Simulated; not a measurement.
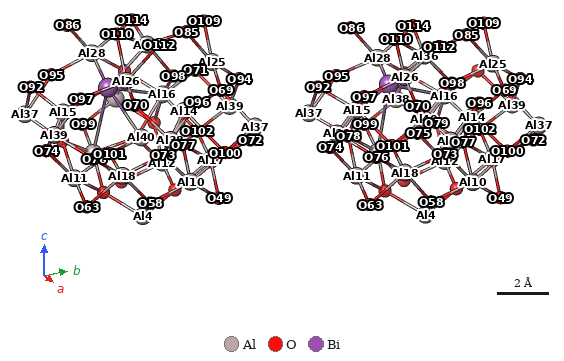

Two geometries of a defect cell of composition Al$_{48}$O$_{70}$Bi (cell charge −1), drawn at one scale. One is the start of a relaxation, the other its converged end. The picture is a ball-and-stick view of the atoms within 5.0 Å of the atom that moves most (axes of the cell of the calculation (origin shifted)), seen slightly off an axis.

The calculation used DFT, PBEsol, PAW, plane waves. (plane-wave cutoff 420 eV; k-point mesh 1 × 1 × 1; mesh shifted by (0.25, 0.25, 0.25); no spin polarisation; atoms relaxed in a fixed cell; force threshold 0.03 eV/Å; at most 80 steps)

Q: Which of the two is the end point?

A: The left one is the relaxed one. The largest move is that of an Al atom, 0.73 Å roughly along −c. Largest moves by element: Al 0.73 Å, O 0.37 Å, Bi 0.18 Å. The cell doesn't change. Among the contacts that change: Al–O 1.914 → 2.861 Å, Al–Bi 1.829 → 2.357 Å, Al–O 1.991 → 2.468 Å, Al–Bi 1.861 → 2.314 Å. Bonds break, among them: Al–O (1.91 → 2.86 Å). Among the angles between lasting bonds that change: O–Al–Bi 163.1° → 131.8°, Al–Bi–Al 82.0° → 103.5°, O–Al–O 90.3° → 110.6°. The energy falls by 17.519 eV per cell of the calculation in 10 geometry steps. Largest force component: 21 eV/Å at the start, 0.019 eV/Å at the end. The run took 22 s on 1 × NVIDIA GB300 Max-Q with 8 threads of Arm Neoverse-V2, peak memory 2 GiB.

Limits of the set-up: the cell is charged, on a uniform background, and energies carry no finite-size correction.
